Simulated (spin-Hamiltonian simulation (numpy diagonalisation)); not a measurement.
# Powder EPR of Ag²⁺ at 9.5 GHz

This powder spectrum is simulated, not measured: a spin Hamiltonian for Ag²⁺ with chosen parameters was diagonalised for many field directions at 9.5 GHz.

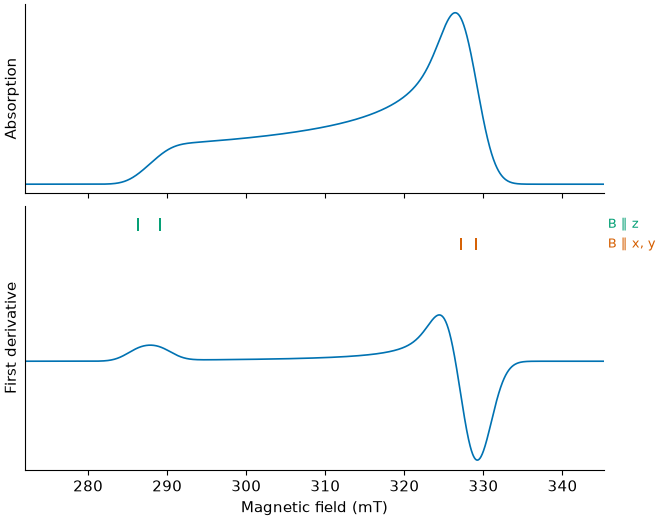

```
                    parameter                                                                value
              electron spin S                                                                  1/2
              g along x, y, z                                               2.0684, 2.0693, 2.3592
 A(¹⁰⁹Ag) along x, y, z (MHz)                                                     53.8, 53.8, 92.2
                     isotopes                                                              natural
           neighbouring atoms  4 × Ga, 11.8 MHz (isotropic) and a dipolar part of 1.10 MHz to ⁶⁹Ga
    microwave frequency (GHz)                                                                  9.5
line width, peak to peak (mT)                                                                    3
```

The marks above the curve show where single crystallites absorb with the field along the named axis, the nucleus included. The signal is spread out because g depends on direction. It starts near 287.7 mT, where crystallites with the axis of largest g (2.3592) along the field absorb, and ends near 328.2 mT (g = 2.0684). Natural silver also holds ¹⁰⁷Ag, with the same spin and a 13 % smaller coupling. The ⁶⁹Ga neighbours couple by only 0.39 mT a step, under the line width of 3 mT, so they broaden the lines without splitting them.
